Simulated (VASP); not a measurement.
**Run report: CuI, single-point calculation**

System: CuI (F-43m, 2 atoms in the cell).
Method: DFT, plane waves, PAW, settings varied from a PBE run (VASP 6.6.1).

The structure was built on a prototype by a generator. The geometry comes from this level: r2SCAN (a point of a series of strains).

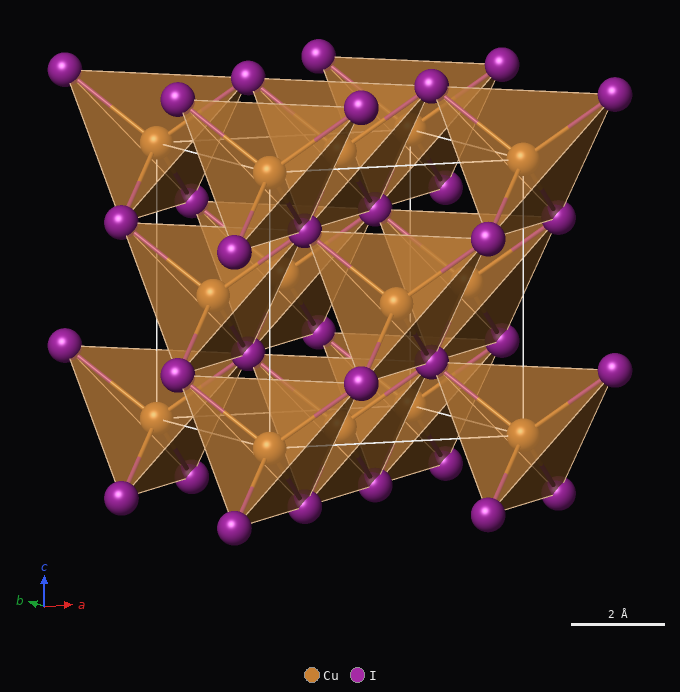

**Figure 1.** The structure as given in the input (polyhedral view of the cell 4 times as large as that of the calculation, set on its symmetry axes, seen slightly off an axis; polyhedra are completed across the faces of the cell).

## INCAR
```
SIGMA = 0.020000
EDIFF = 1.00e-07
PREC = Accurate
IBRION = -1
ISIF = 2
ISMEAR = -1
NBANDS = 16
NELM = 120
NSW = 0
LASPH = .TRUE.
LCHARG = .FALSE.
LWAVE = .FALSE.
LREAL = .FALSE.
ENCUT = 350
METAGGA = RTPSS
```

## KPOINTS
```
KPOINTS created by Atomic Simulation Environment
0
Gamma
8 8 8
0 0 0
```

## POSCAR
```
Cu I
 1.0000000000000000
     0.0000000000000000    3.0120291186310792    3.0120291186310792
     3.0120291186310792    0.0000000000000000    3.0120291186310792
     3.0120291186310792    3.0120291186310792    0.0000000000000000
 Cu  I
   1   1
Cartesian
  0.0000000000000000  0.0000000000000000  0.0000000000000000
  1.5060145593155396  1.5060145593155396  1.5060145593155396
```

Hardware: 1 CPU thread, shared host.

Launched with:
```bash
mpirun -np 1 vasp_std
```

## OSZICAR
```
N       E                     dE             d eps       ncg     rms          rms(c)
DAV:   1     0.109459380288E+03    0.10946E+03   -0.64019E+03   928   0.912E+02
DAV:   2     0.222140509042E+02   -0.87245E+02   -0.78821E+02   960   0.193E+02
DAV:   3     0.177491128279E+02   -0.44649E+01   -0.44176E+01  1272   0.525E+01
DAV:   4     0.176301459860E+02   -0.11897E+00   -0.11894E+00  1264   0.753E+00
DAV:   5     0.176280658157E+02   -0.20802E-02   -0.20801E-02  1352   0.984E-01    0.742E+00
DAV:   6     0.187894534508E+02    0.11614E+01   -0.12619E+01  1168   0.832E+01    0.536E+00
DAV:   7     0.194183263642E+02    0.62887E+00   -0.24520E+00  1064   0.518E+01    0.171E+00
DAV:   8     0.194153279693E+02   -0.29984E-02   -0.16130E-01  1448   0.567E+00    0.757E-01
DAV:   9     0.194171577434E+02    0.18298E-02   -0.10916E-02  1432   0.283E+00    0.202E-01
DAV:  10     0.194166692478E+02   -0.48850E-03   -0.37374E-03  1424   0.124E+00    0.136E-01
DAV:  11     0.194167465042E+02    0.77256E-04   -0.32782E-04  1320   0.333E-01    0.478E-02
DAV:  12     0.194167029957E+02   -0.43508E-04   -0.33219E-04  1240   0.179E-01    0.540E-02
DAV:  13     0.194167039278E+02    0.93210E-06   -0.35768E-05  1400   0.746E-02    0.343E-02
DAV:  14     0.194167046579E+02    0.73009E-06   -0.24857E-05  1416   0.905E-02    0.321E-03
DAV:  15     0.194167022490E+02   -0.24089E-05   -0.28607E-06  1488   0.270E-02    0.553E-03
DAV:  16     0.194167024915E+02    0.24255E-06   -0.36614E-07  1192   0.138E-02    0.846E-04
DAV:  17     0.194167026747E+02    0.18321E-06   -0.13895E-08   792   0.149E-03    0.117E-04
DAV:  18     0.194167028081E+02    0.13335E-06   -0.18264E-08   640   0.219E-03    0.362E-04
DAV:  19     0.194167027415E+02   -0.66594E-07   -0.46335E-09   608   0.131E-03
   1 F= 0.19416703E+02 E0= 0.19416703E+02  d E =-.230766E-11
```

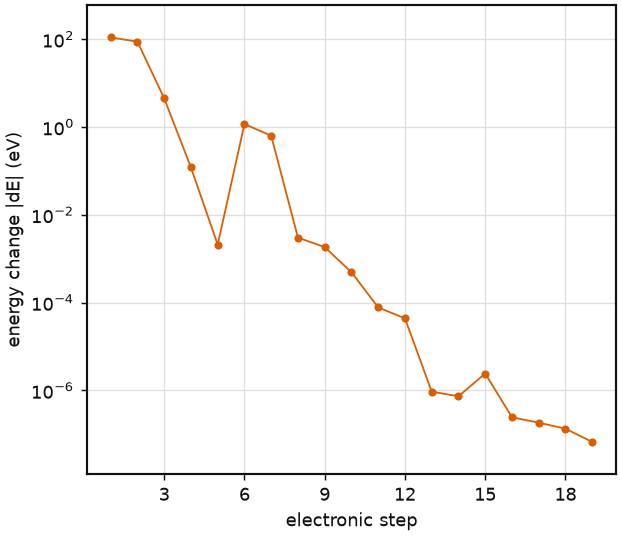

**Figure 2.** Convergence of the self-consistent field: energy change |dE| against the electronic step. It takes 19 electronic steps. The density is held fixed in the first few steps, and dE rises again when its update begins.

## Parts of OUTCAR
```
k-points           NKPTS =     29   k-points in BZ     NKDIM =     29   number of bands    NBANDS=     16

   NELECT =      18.0000    total number of electrons

   dimension x,y,z NGX =    28 NGY =   28 NGZ =   28
   dimension x,y,z NGXF=    56 NGYF=   56 NGZF=   56

  energy-cutoff  :      350.00
  volume of cell :       54.65
      direct lattice vectors                 reciprocal lattice vectors
     0.000000000  3.012029119  3.012029119    -0.166001051  0.166001051  0.166001051
     3.012029119  0.000000000  3.012029119     0.166001051 -0.166001051  0.166001051
     3.012029119  3.012029119  0.000000000     0.166001051  0.166001051 -0.166001051

 k-points in reciprocal lattice and weights: KPOINTS created by Atomic Simulation Env
   0.00000000  0.00000000  0.00000000       0.002
   0.12500000  0.00000000  0.00000000       0.016
   0.25000000  0.00000000  0.00000000       0.016
   0.37500000  0.00000000  0.00000000       0.016
   0.50000000  0.00000000  0.00000000       0.008
   0.12500000  0.12500000  0.00000000       0.012
   0.25000000  0.12500000  0.00000000       0.047
   0.37500000  0.12500000  0.00000000       0.047
   0.50000000  0.12500000  0.00000000       0.047
  -0.37500000  0.12500000  0.00000000       0.047
  -0.25000000  0.12500000  0.00000000       0.047
  -0.12500000  0.12500000  0.00000000       0.023
   0.25000000  0.25000000  0.00000000       0.012
   0.37500000  0.25000000  0.00000000       0.047
   0.50000000  0.25000000  0.00000000       0.047
  -0.37500000  0.25000000  0.00000000       0.047
  -0.25000000  0.25000000  0.00000000       0.023
   0.37500000  0.37500000  0.00000000       0.012
   0.50000000  0.37500000  0.00000000       0.047
  -0.37500000  0.37500000  0.00000000       0.023
   0.50000000  0.50000000  0.00000000       0.006
   0.37500000  0.25000000  0.12500000       0.047
   0.50000000  0.25000000  0.12500000       0.094
  -0.37500000  0.25000000  0.12500000       0.047
   0.50000000  0.37500000  0.12500000       0.047
  -0.37500000  0.37500000  0.12500000       0.094
  -0.25000000  0.37500000  0.12500000       0.047
  -0.37500000  0.50000000  0.12500000       0.023
  -0.25000000  0.50000000  0.25000000       0.012

 E-fermi :   4.9977

 k-point     1 :       0.0000    0.0000    0.0000
  band No.  band energies     occupation
      1      -9.7016      2.00000
      2       0.7985      2.00000
      3       0.7985      2.00000
      4       0.7985      2.00000
      5       2.6618      2.00000
      6       2.6618      2.00000
      7       4.5663      2.00000
      8       4.5663      2.00000
      9       4.5663      2.00000
     10       5.8822      0.00000
     11       9.5223      0.00000
     12       9.5223      0.00000
     13       9.5224      0.00000
     14      12.8152      0.00000
     15      14.3174      0.00000
     16      14.3174      0.00000

 k-point     2 :       0.1250    0.0000    0.0000
  band No.  band energies     occupation
      1      -9.6229      2.00000
      2       0.4904      2.00000
      3       0.8045      2.00000
      4       0.8045      2.00000
      5       2.6562      2.00000
      6       2.6562      2.00000
      7       3.9445      2.00000
      8       4.4456      2.00000
      9       4.4456      2.00000
     10       6.5672      0.00000
     11       9.4234      0.00000
     12       9.7476      0.00000
     13       9.7477      0.00000
     14      13.5940      0.00000
     15      13.6014      0.00000
     16      13.6014      0.00000

 k-point     3 :       0.2500    0.0000    0.0000
  band No.  band energies     occupation
      1      -9.4206      2.00000
      2      -0.2446      2.00000
      3       0.8153      2.00000
      4       0.8153      2.00000
      5       2.6532      2.00000
      6       2.6533      2.00000
      7       3.2621      2.00000
      8       4.1791      2.00000
      9       4.1791      2.00000
     10       6.9849      0.00000
     11      10.0835      0.00000
     12      10.0835      0.00000
     13      10.1464      0.00000
     14      13.3975      0.00000
     15      13.3975      0.00000
     16      13.4931      0.00000

 k-point     4 :       0.3750    0.0000    0.0000
  band No.  band energies     occupation
      1      -9.1973      2.00000
      2      -0.9579      2.00000
      3       0.8207      2.00000
      4       0.8207      2.00000
      5       2.6744      2.00000
      6       2.6745      2.00000
      7       2.8640      2.00000
      8       3.9291      2.00000
      9       3.9291      2.00000
     10       6.9035      0.00000
     11      10.0946      0.00000
     12      10.0946      0.00000
     13      11.5126      0.00000
     14      13.2730      0.00000
     15      14.3674      0.00000
     16      14.3674      0.00000

 k-point     5 :       0.5000    0.0000    0.0000
  band No.  band energies     occupation
      1      -9.0972      2.00000
      2      -1.2481      2.00000
      3       0.8213      2.00000
      4       0.8213      2.00000
      5       2.6941      2.00000
      6       2.6942      2.00000
      7       2.7337      2.00000
      8       3.8251      2.00000
      9       3.8252      2.00000
     10       6.8409      0.00000
     11      10.0346      0.00000
     12      10.0346      0.00000
     13      11.9436      0.00000
     14      13.8413      0.00000
     15      15.6671      0.00000
     16      15.6671      0.00000

 [... the levels of 23 k-points are left out ...]

 k-point    29 :      -0.2500    0.5000    0.2500
  band No.  band energies     occupation
      1      -8.8874      2.00000
      2      -0.7098      2.00000
      3      -0.1635      2.00000
      4       0.5651      2.00000
      5       2.5786      2.00000
      6       2.6011      2.00000
      7       2.7521      2.00000
      8       2.9214      2.00000
      9       3.2637      2.00000
     10       9.1817      0.00000
     11       9.2456      0.00000
     12      10.7251      0.00000
     13      10.9690      0.00000
     14      15.1599      0.00000
     15      16.4353      0.00000
     16      16.7838      0.00000

  Total       -0.3249441     -0.3249441     -0.3249441     -0.0000000      0.0000000      0.0000000
  in kB       -9.5260251     -9.5260251     -9.5260251     -0.0000000      0.0000000      0.0000000
  external PRESSURE =      -9.5260251 kB  Pullay stress =       0.0000000 kB

 POSITION                                       TOTAL-FORCE (eV/Angst)
 -----------------------------------------------------------------------------------
      0.00000      0.00000      0.00000         0.000000     -0.000000     -0.000000
      1.50601      1.50601      1.50601        -0.000000      0.000000      0.000000
 -----------------------------------------------------------------------------------
    total drift:                               -0.000007     -0.000007     -0.000007

  FREE ENERGIE OF THE ION-ELECTRON SYSTEM (eV)
  ---------------------------------------------------
  free  energy   TOTEN  =        19.4167027415 eV

  energy  without entropy=       19.4167027415  energy(sigma->0) =       19.41670274
```

## Key numbers

- outcome: converged
- space group (tolerance 0.01 Å): F-43m (216)
- electrons treated: 18
- free energy: 19.4167 eV
- Fermi energy: 4.998 eV
- band gap: 1.32 eV
- pressure: −0.95 GPa
- largest force (length of the vector): under 0.001 eV/Å
- wall time: 78 s
- peak memory: 0.17 GiB

## Remarks

Settings chosen away from the usual ones: ENCUT = 350; METAGGA = RTPSS; GGA = null. These settings are looser than, or depart from, a standard set-up, so the numbers are not reference values for this system.

Hardware: one MPI rank of Intel Xeon Platinum 8488C. The machine was shared with other jobs.
